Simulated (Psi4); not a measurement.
# Be2O2 ((BeO)2 ring) at UMP2.5/cc-pwCVDZ (density fitting, density fitting for correlation)

Aim: the vertical electron affinity of Be2O2 ((BeO)2 ring) at UMP2.5/cc-pwCVDZ (density fitting, density fitting for correlation), from 2 runs. The job is set up through a QCSchema input.

Program for the calculation: Psi4 1.11.

1 further run of the same task is left out (set aside as unsound or not needed).

## (1) Starting point

Be2O2 has 4 atoms, charge 0, and is taken as a singlet. Geometry: a GFN2-xTB relaxation, a rough one for these elements and not checked as a minimum.

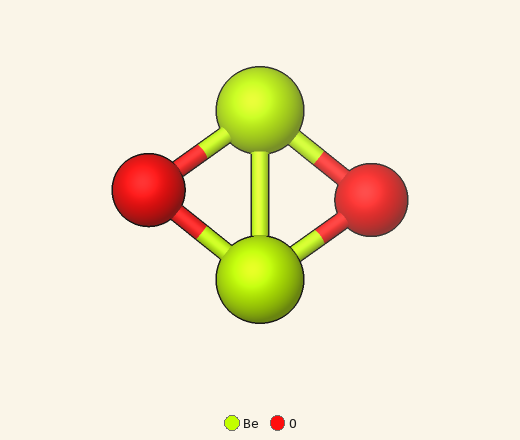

The structure, seen from a chosen angle (beryllium green, oxygen red).

## (2) The energy at UMP2.5/cc-pwCVDZ (density fitting, density fitting for correlation)

job.json reads:

```json
{
  "schema_name": "qcschema_input",
  "schema_version": 1,
  "molecule": {
    "schema_name": "qcschema_molecule",
    "schema_version": 2,
    "symbols": ["Be", "O", "Be", "O"],
    "geometry": [-0.8611104, -0.95376367, -1.13633011, 1.95630118, -0.61529483, -0.96582013, 0.86146945, 0.95372588, 1.13689703, -1.95667912, 0.61531372, 0.96525321],
    "molecular_charge": 0,
    "molecular_multiplicity": 1
  },
  "driver": "energy",
  "model": {
    "method": "mp2.5",
    "basis": "cc-pwCVDZ"
  },
  "keywords": {
    "reference": "uhf",
    "scf_type": "df",
    "freeze_core": true,
    "mp_type": "df"
  }
}
```

The run is started by

```console
$ psi4 --qcschema job.json -n 1 --memory 1600MB
```

stdout:

```text
[...]
  Running in c1 symmetry.
[...]
  Nuclear repulsion =   63.803928591441483
[...]
  Multiplicity = 1
[...]
  Nalpha       = 12
  Nbeta        = 12
[...]
    Number of basis functions: 72
[...]
   @DF-UHF iter   1:  -178.80658819786166   -1.22682e+00   1.20848e-02 ADIIS/DIIS
[...]
   @DF-UHF iter  11:  -179.10445883118160   -6.33804e-12   4.53371e-09 DIIS
[...]
   @S^2 Observed:                1.421085472E-14
[...]
    Orbital Energies [Eh]
    ---------------------
    Alpha Occupied:
       1A    -20.486592     2A    -20.486566     3A     -4.694613
       4A     -4.692877     5A     -1.240788     6A     -1.196224
       7A     -0.560241     8A     -0.498307     9A     -0.490093
      10A     -0.484184    11A     -0.432909    12A     -0.401910
    Alpha Virtual:
      13A      0.002278    14A      0.046896    15A      0.126973
      16A      0.150588    17A      0.191758    18A      0.202889
      19A      0.215218    20A      0.243041    21A      0.295070
      22A      0.368094    23A      0.371606    24A      0.390148
      25A      0.495131    26A      0.584827    27A      0.604531
[...]
  @DF-UHF Final Energy:  -179.10445883118160
   => Energetics <=
    Nuclear Repulsion Energy =             63.8039285914414833
    One-Electron Energy =                -374.4861689902131161
    Two-Electron Energy =                 131.5777815675900229
    Total Energy =                       -179.1044588311816028
  UHF NO Occupations:
  HONO-2 :   10  A 2.0000000
  HONO-1 :   11  A 2.0000000
[...]
 Multipole Moments:
 ------------------------------------------------------------------------------------
     Multipole            Electronic (a.u.)      Nuclear  (a.u.)        Total (a.u.)
 ------------------------------------------------------------------------------------
 L = 1.  Multiply by 2.5417464519 to convert [e a0] to [Debye]
 Dipole X            :          0.0011256           -0.0002392            0.0008864
 Dipole Y            :          0.0001127            0.0000184            0.0001311
 Dipole Z            :          0.0015966           -0.0003681            0.0012285
 Magnitude           :                                                    0.0015206
[...]
	DF-SCS-MP2 Total Energy (a.u.)     :  -179.54765006798277
	DF-SOS-MP2 Total Energy (a.u.)     :  -179.53789537289762
	DF-SCS(N)-MP2 Total Energy (a.u.)  :  -179.33200553971261
[...]
	DF-MP2 Total Energy (a.u.)         :  -179.56715945815299
[...]
	DF-MP3 Total Energy (a.u.)         :  -179.55259252085867
[...]
```

The result, in JSON:

```text
{
 "driver": "energy",
 "model": {
  "method": "mp2.5",
  "basis": "cc-pwCVDZ"
 },
 "success": true,
 "return_result": -179.55987598950583,
 "properties": {
  "calcinfo_nbasis": 72,
  "calcinfo_nmo": 72,
  "calcinfo_nalpha": 12,
  "calcinfo_nbeta": 12,
  "calcinfo_natom": 4,
  "nuclear_repulsion_energy": 63.80392859144148,
  "return_energy": -179.55987598950583,
  "scf_one_electron_energy": -374.4861689902131,
  "scf_two_electron_energy": 131.57778156759002,
  "scf_dipole_moment": [0.0008863686065003762, 0.00013107587631600026, 0.001228525409498249],
  "scf_total_energy": -179.1044588311816,
  "scf_iterations": 11,
  "mp2_same_spin_correlation_energy": -0.12928790257445194,
  "mp2_opposite_spin_correlation_energy": -0.3334127243969451,
  "mp2_singles_energy": 0.0,
  "mp2_doubles_energy": -0.46270062697138314,
  "mp2_correlation_energy": -0.46270062697138314,
  "mp2_total_energy": -179.567159458153
 }
}
```

It took 3.3 s on 1 thread of Intel Xeon Platinum 8488C (Sapphire Rapids), shared host; peak memory 0.25 GiB.

## (3) The doublet anion

be2o2.json reads:

```json
{
  "schema_name": "qcschema_input",
  "schema_version": 1,
  "molecule": {
    "schema_name": "qcschema_molecule",
    "schema_version": 2,
    "symbols": ["Be", "O", "Be", "O"],
    "geometry": [-0.8611104, -0.95376367, -1.13633011, 1.95630118, -0.61529483, -0.96582013, 0.86146945, 0.95372588, 1.13689703, -1.95667912, 0.61531372, 0.96525321],
    "molecular_charge": -1,
    "molecular_multiplicity": 2
  },
  "driver": "energy",
  "model": {
    "method": "mp2.5",
    "basis": "cc-pwCVDZ"
  },
  "keywords": {
    "reference": "uhf",
    "scf_type": "df",
    "freeze_core": true,
    "mp_type": "df"
  }
}
```

The run is started by

```console
$ psi4 --qcschema be2o2.json -n 1 --memory 1600MB
```

stdout:

```text
[...]
  Running in c1 symmetry.
[...]
  Nuclear repulsion =   63.803928591441483
[...]
  Multiplicity = 2
[...]
  Nalpha       = 13
  Nbeta        = 12
[...]
    Number of basis functions: 72
[...]
   @DF-UHF iter   1:  -178.76810017365264   -1.18833e+00   1.24782e-02 ADIIS/DIIS
[...]
   @DF-UHF iter  17:  -179.11058771331255   -7.71649e-11   7.65618e-09 DIIS
[...]
   @S^2 Observed:                8.048139152E-01
[...]
    Orbital Energies [Eh]
    ---------------------
    Alpha Occupied:
       1A    -20.282676     2A    -20.282648     3A     -4.449091
       4A     -4.447147     5A     -1.027310     6A     -0.983392
       7A     -0.356663     8A     -0.278341     9A     -0.270046
      10A     -0.260944    11A     -0.232542    12A     -0.195294
      13A     -0.016666
    Alpha Virtual:
      14A      0.180066    15A      0.293328    16A      0.313620
      17A      0.349984    18A      0.365093    19A      0.382752
      20A      0.417119    21A      0.476786    22A      0.555449
      23A      0.574112    24A      0.595716    25A      0.700134
[...]
  @DF-UHF Final Energy:  -179.11058771331255
   => Energetics <=
    Nuclear Repulsion Energy =             63.8039285914414833
    One-Electron Energy =                -379.5490893835601014
    Two-Electron Energy =                 136.6345730788060564
    Total Energy =                       -179.1105877133125546
  UHF NO Occupations:
  HONO-2 :   11  A 1.9974705
  HONO-1 :   12  A 1.9760634
[...]
 Multipole Moments:
 ------------------------------------------------------------------------------------
     Multipole            Electronic (a.u.)      Nuclear  (a.u.)        Total (a.u.)
 ------------------------------------------------------------------------------------
 L = 1.  Multiply by 2.5417464519 to convert [e a0] to [Debye]
 Dipole X            :         -0.0086784           -0.0002392           -0.0089177
 Dipole Y            :         -0.0102838            0.0000184           -0.0102654
 Dipole Z            :         -0.0115158           -0.0003681           -0.0118839
 Magnitude           :                                                    0.0180590
[...]
	DF-SCS-MP2 Total Energy (a.u.)     :  -179.56498555841137
	DF-SOS-MP2 Total Energy (a.u.)     :  -179.55286962863136
	DF-SCS(N)-MP2 Total Energy (a.u.)  :  -179.35419432354186
[...]
	DF-MP2 Total Energy (a.u.)         :  -179.58921741797130
[...]
	DF-MP3 Total Energy (a.u.)         :  -179.57420909759432
[...]
```

The result, in JSON:

```text
{
 "driver": "energy",
 "model": {
  "method": "mp2.5",
  "basis": "cc-pwCVDZ"
 },
 "success": true,
 "return_result": -179.5817132577828,
 "properties": {
  "calcinfo_nbasis": 72,
  "calcinfo_nmo": 72,
  "calcinfo_nalpha": 13,
  "calcinfo_nbeta": 12,
  "calcinfo_natom": 4,
  "nuclear_repulsion_energy": 63.80392859144148,
  "return_energy": -179.5817132577828,
  "scf_one_electron_energy": -379.5490893835601,
  "scf_two_electron_energy": 136.63457307880606,
  "scf_dipole_moment": [-0.00891766756261278, -0.010265367487875154, -0.011883883595869595],
  "scf_total_energy": -179.11058771331255,
  "scf_iterations": 17,
  "mp2_same_spin_correlation_energy": -0.13841284672120663,
  "mp2_opposite_spin_correlation_energy": -0.3402168579375479,
  "mp2_singles_energy": 0.0,
  "mp2_doubles_energy": -0.47862970465874355,
  "mp2_correlation_energy": -0.47862970465874355,
  "mp2_total_energy": -179.5892174179713
 }
}
```

Wall time 3.9 s (1 thread of Intel Xeon Platinum 8488C (Sapphire Rapids), shared host); peak memory 0.25 GiB.

## (4) What came out

Level: UMP2.5/cc-pwCVDZ (density fitting, density fitting for correlation), 4 core orbitals frozen.

| quantity | value |
| --- | --- |
| singlet Be2O2: total energy | -179.55988 Eh |
| singlet Be2O2: HOMO energy (Hartree–Fock orbitals) | -10.94 eV |
| singlet Be2O2: LUMO energy (Hartree–Fock orbitals) | 0.06 eV |
| singlet Be2O2: HOMO–LUMO gap (Hartree–Fock orbitals) | 11.00 eV |
| singlet Be2O2: correlation energy (4 core orbitals frozen) | -455.4 mEh |
| doublet anion: total energy | -179.58171 Eh |
| doublet anion: HOMO energy (Hartree–Fock orbitals) (highest over α and β) | -0.45 eV |
| doublet anion: LUMO energy (Hartree–Fock orbitals) (lowest over α and β) | 4.90 eV |
| doublet anion: correlation energy (4 core orbitals frozen) | -471.1 mEh |
| doublet anion: ⟨S²⟩ of the reference determinant | 0.805 |
| vertical electron affinity (to the doublet anion) | 0.594 eV |

At fixed nuclei the extra electron is bound by 0.59 eV (57.3 kJ/mol). The basis has no diffuse functions, so the error can be as large as this value.
